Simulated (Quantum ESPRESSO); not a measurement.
# Ti₂CO₂: electron bands

A single layer of Ti₂CO₂ with a hexagonal cell, 4.4 Å from its lowest to its highest nuclei, a = 3.029 Å in the plane. The bands below were taken from a PBE calculation by Quantum ESPRESSO (a plane-wave cutoff of 1034 eV). Dots are the computed points. Zero is the top of the valence band.

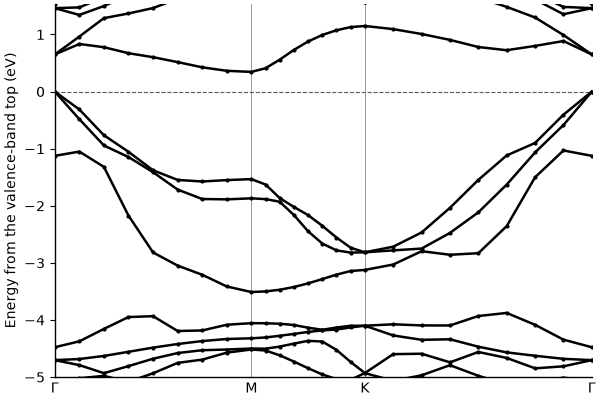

On the lines shown, the highest filled state is at Γ, the lowest empty one at M. That makes an indirect gap of 0.34 eV. Vertical transitions start at 0.65 eV, at Γ. The top valence bands (3 of them) reach down to −3.5 eV. Gaps from PBE tend to fall short of measured ones, often by a third or more.

| point | highest filled (eV) | lowest empty (eV) | difference (eV) |
| --- | --- | --- | --- |
| Γ | 0.00 | 0.65 | 0.65 |
| M | −1.53 | 0.34 | 1.88 |
| K | −2.81 | 1.15 | 3.96 |

Measured cost of this study's runs, whether or not they are used above (Quantum ESPRESSO's pw.x, PBE, Ti2CO2, 5 atoms, cutoff 76 Ry), all on 4 MPI ranks of Arm Neoverse V1, shared host:

| run | k-mesh | wall time |
| --- | --- | --- |
| SCF | 12×12×1 | 41 s |
| bands at fixed density | – | 9.1 s |

Each time is that of one step. Some steps read the files of earlier runs, which need not all be listed here.

[This study's Quantum ESPRESSO runs used version 7.5.]
